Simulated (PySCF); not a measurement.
## NMR shielding calculation, with input and output: C6H9GaN2

C6H9GaN2, computed with GIAO PBE0/pcSseg-1 NMR shielding, non-relativistic, IEF-PCM dimethylsulfoxide (PySCF 2.14.0).

The geometry comes from this level: PBE0-D3(BJ)/def2-SVP. It belongs to a series of runs on one base structure; here: solvent dimethylsulfoxide. Figures and captions count atoms from 1; the log counts them from 0 in places.

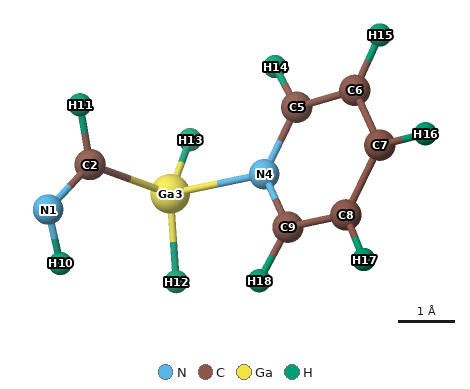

Fig. 1: The structure as given in the input (ball-and-stick view, seen at a tilt; atoms are numbered from 1 in the order of the input). Sticks mark near contacts.

## Input file
```
{"job": {"kind": "nmr", "xc": "PBE0", "basis": "pcSseg-1", "solvent": "dimethylsulfoxide", "pop": false}, "charge": 0, "multiplicity": 1}
N     -3.389744    -1.040831     1.672664
C     -3.052675    -1.212995     0.453239
Ga    -2.128181    -2.835885    -0.286426
N     -0.180329    -2.032246    -0.493689
C      0.179481    -1.426637    -1.630270
C      1.409412    -0.796112    -1.771394
C      2.290205    -0.802375    -0.692308
C      1.909807    -1.438332     0.487242
C      0.660487    -2.043299     0.545693
H     -3.142173    -1.874364     2.224584
H     -3.296287    -0.356448    -0.212685
H     -1.845711    -3.914331     0.844397
H     -2.383865    -3.256222    -1.790501
H     -0.548657    -1.461752    -2.445317
H      1.667494    -0.311895    -2.714648
H      3.265711    -0.316643    -0.770349
H      2.568996    -1.468656     1.356259
H      0.307732    -2.557790     1.443686
```

The first line tells a small driver script what to run in PySCF; the rest is the geometry in Å.

Machine: 1 CPU thread, shared host.

Command:
```bash
OMP_NUM_THREADS=1 python <driver script> task.json out
```

## Log
```
coarse grid: 70984 points
cycle   1  E = -2267.4134590161  dE =  6.288e-01  |g| = 9.567e-01  |ddm| = 4.072e+00
cycle   2  E = -2267.3610718237  dE =  5.239e-02  |g| = 1.110e+00  |ddm| = 1.075e+00
cycle   3  E = -2267.4912503411  dE = -1.302e-01  |g| = 1.400e-01  |ddm| = 6.942e-01
cycle   4  E = -2267.4941014068  dE = -2.851e-03  |g| = 8.246e-02  |ddm| = 1.396e-01
cycle   5  E = -2267.4954951236  dE = -1.394e-03  |g| = 7.361e-03  |ddm| = 4.985e-02
cycle   6  E = -2267.4955033842  dE = -8.261e-06  |g| = 2.886e-03  |ddm| = 8.869e-03
final grid: 150872 points
cycle   7  E = -2267.4955778240  dE =  1.897e-06  |g| = 4.256e-03  |ddm| = 5.579e-03
cycle   8  E = -2267.4955718746  dE =  5.949e-06  |g| = 6.832e-03  |ddm| = 6.764e-03
cycle   9  E = -2267.4955815899  dE = -9.715e-06  |g| = 6.024e-04  |ddm| = 4.270e-03
cycle  10  E = -2267.4955816813  dE = -9.141e-08  |g| = 6.684e-05  |ddm| = 5.144e-04
cycle  11  E = -2267.4955816824  dE = -1.145e-09  |g| = 9.127e-06  |ddm| = 5.872e-05
cycle  12  E = -2267.4955816824  dE = -1.728e-11  |g| = 5.993e-06  |ddm| = 1.830e-05
```

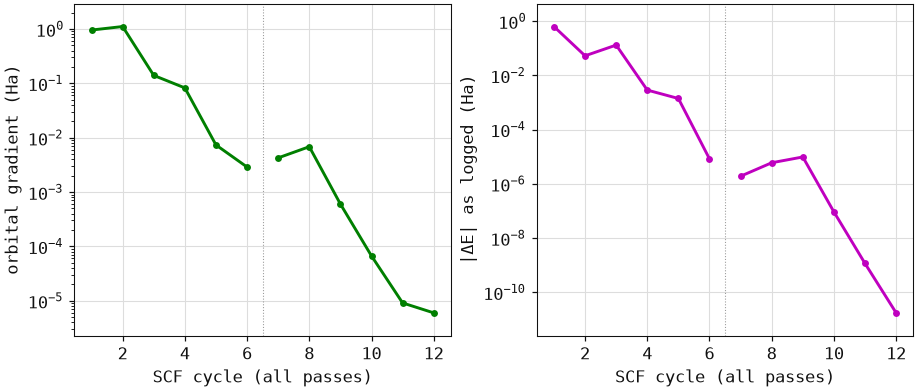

Fig. 2: Convergence of the self-consistent field: orbital gradient and size of the energy change against the SCF cycle. The dotted line marks the change from a coarse to the final integration grid. The first 6 cycles use a coarse grid, the final grid takes over at cycle 7, and the field converges after 12 cycles in all.

```
converged SCF energy = -2267.4955816824

GIAO shielding tensors (ppm)
atom      isotropic    diamagn.    paramagn.     s11        s22        s33       span
  0 N     -161.439     325.727    -487.166   -575.329   -132.720    223.731    799.060
  1 C      -36.832     256.244    -293.076   -195.497    -46.224    131.225    326.722
  2 Ga    1513.017    2637.057   -1124.041   1419.296   1442.662   1677.091    257.795
  3 N      -20.604     334.717    -355.321   -183.705   -144.424    266.317    450.022
  4 C       29.906     253.174    -223.268    -76.986     16.737    149.966    226.952
  5 C       51.958     256.831    -204.872    -60.723     38.810    177.788    238.511
  6 C       35.662     254.367    -218.705    -81.141      3.818    184.308    265.449
  7 C       51.726     256.990    -205.264    -61.189     38.582    177.785    238.975
  8 C       29.873     253.475    -223.603    -77.284     16.940    149.963    227.247
  9 H       19.382      32.620     -13.238      7.162     23.204     27.781     20.618
 10 H       21.429      32.628     -11.198     14.876     21.828     27.585     12.709
 11 H       27.168      28.790      -1.622     20.803     24.359     36.342     15.539
 12 H       26.737      27.861      -1.124     20.301     23.539     36.371     16.070
 13 H       22.357      31.440      -9.083     17.074     21.639     28.357     11.282
 14 H       23.281      30.482      -7.201     20.056     23.504     26.282      6.226
 15 H       22.849      30.027      -7.178     19.677     23.018     25.853      6.177
 16 H       23.340      30.584      -7.245     20.063     23.548     26.409      6.346
 17 H       22.538      32.085      -9.546     17.142     21.702     28.771     11.629
```

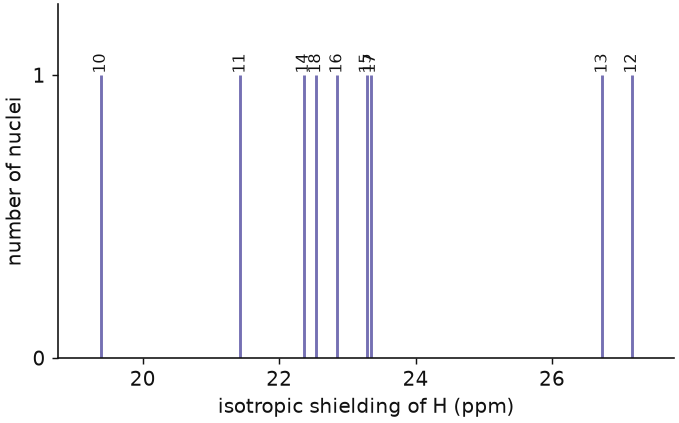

Fig. 3: Isotropic shieldings of the hydrogen nuclei in this fixed geometry, labelled by atom number; shielding grows to the right, so chemical shift grows to the left. The least shielded is H10 (19.4 ppm), the most shielded H12 (27.2 ppm).

## Summary

- outcome: converged
- total energy: −2267.495582 hartree
- HOMO: −6.36 eV
- LUMO: −1.59 eV
- dipole moment: 9.27 D
- isotropic shielding, N: −161.4 to −20.6 ppm
- isotropic shielding, C: −36.8 to 52.0 ppm
- isotropic shielding, Ga: 1513.0 ppm
- isotropic shielding, H: 19.4 to 27.2 ppm
- wall time: 84 s
- peak memory: 1.3 GiB

## Remarks

Spin–orbit coupling is left out, which matters for the heavy atoms.

Hardware used: one thread of Arm Neoverse N1. The machine was shared with other jobs.
